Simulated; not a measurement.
CHAlCaFO (charge −1)

Input file:

```
crystal:
  periodic: [false, false, false]
  atoms:
    - symbol: C
      position_ang: [-3.284925, 0.539712, -1.188049]
    - symbol: Al
      position_ang: [-3.685304, -0.323965, 0.434445]
    - symbol: Ca
      position_ang: [-1.630449, -1.036984, -1.190365]
    - symbol: F
      position_ang: [-4.901750, -0.130656, 1.638169]
    - symbol: O
      position_ang: [-2.583019, -1.666601, 0.562398]
    - symbol: H
      position_ang: [-3.563936, 1.502850, -1.637807]
basis:
  gaussian:
    orbitals: def2-TZVPD
total_charge: -1
hamiltonian:
  xc: pbe0
output: {forces: true, orbitals: {seedname: orbitals}}
```

Command:

```sh
dft run input.yaml --threads 2 --pin off --max-ram 4350MiB --events-out events.jsonl --progress --plain --runs-dir runs
```

Geometry: PBE0-D3(BJ)/def2-SVPD; the highest occupied orbital lies above zero, a sign that basis and functional describe the outermost electron poorly.

Method: isolated molecule in a Gaussian basis; Kohn-Sham density functional theory, functional PBE0.

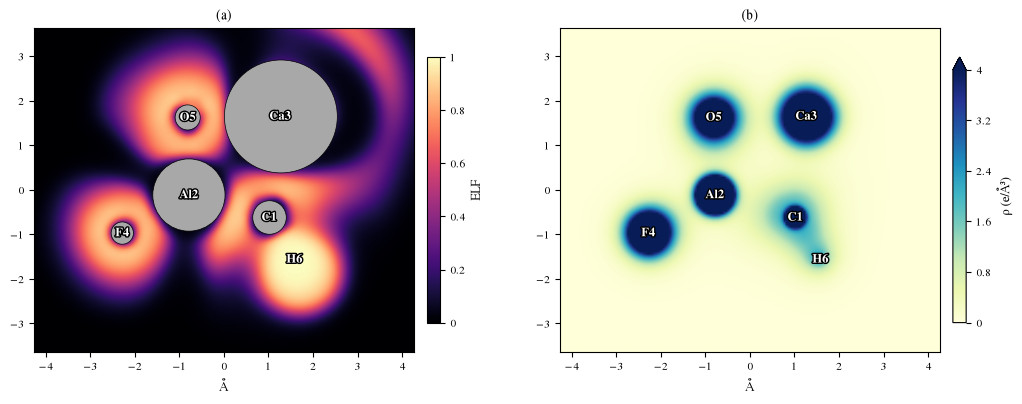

Figure 1. (a) electron localisation function; (b) total electron density on the molecular plane. Grey discs cover the atomic cores in the ELF map.

What do the fields say about this system?

- Atoms in the plane: C, Al, Ca, F, O and H.
- Al–F (1.72 Å): ρ is about 0.76 e/Å³ halfway; the ELF peaks at about 0.85 in the valence shell of F, 0.6 Å from its nucleus, and is about 0.35 at the midpoint.
- Al–O (1.74 Å): the density is about 0.84 e/Å³ at the midpoint; the ELF peaks at about 0.85 in the valence shell of O, 0.6 Å from its nucleus, and is about 0.50 at the midpoint.
- C–Al (1.88 Å): ρ at the midpoint is about 0.72 e/Å³; the ELF peaks at about 0.90 between the atoms: a polar covalent bond.
- Ca–O (2.09 Å): the density is about 0.52 e/Å³ at the midpoint; the ELF peaks at about 0.85 in the valence shell of O, 0.6 Å from its nucleus, and drops to about 0.15 between the two atoms: a largely ionic contact.
- C–Ca (2.29 Å): ρ at the midpoint is about 0.39 e/Å³; the ELF peaks at about 0.80 in the valence shell of C, 0.7 Å from its nucleus, and is about 0.20 at the midpoint.
- The ELF also peaks beside F4, away from the bonds: lone-pair regions.

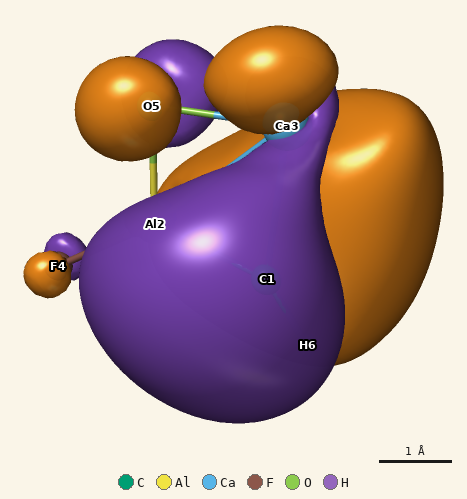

Figure 2. The HOMO at ±0.05 Å⁻³ᐟ² (orange and purple are the two phases), seen at a tilt.

Describe this orbital and give its energy.

Its weight (Hirshfeld) is mainly on C1 (about 50 %), Ca3 (about 20 %) and Al2 (about 20 %). Its energy is 0.15 eV.

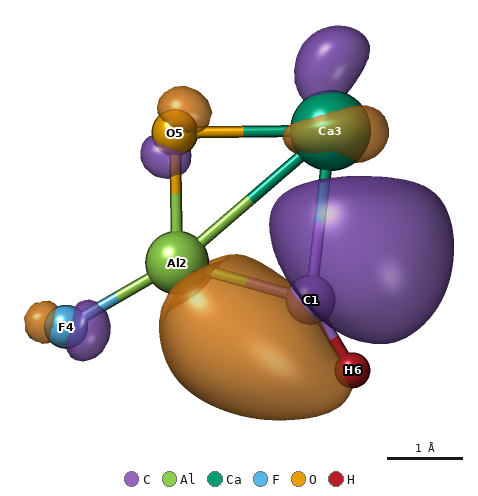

Figure 3. The HOMO−1 at ±0.1 Å⁻³ᐟ² (orange and purple are the two phases), seen across its widest extent.

What is the character of this orbital?

By Hirshfeld shares it lies mainly on C1 (about 50 %), Ca3 (about 25 %) and Al2 (about 15 %). Its energy is −0.54 eV.

The run behind this (6 atoms in its input) needed 12 s (wall time) on 2 threads of Arm Neoverse V1. The host was shared, and the program was a development build.
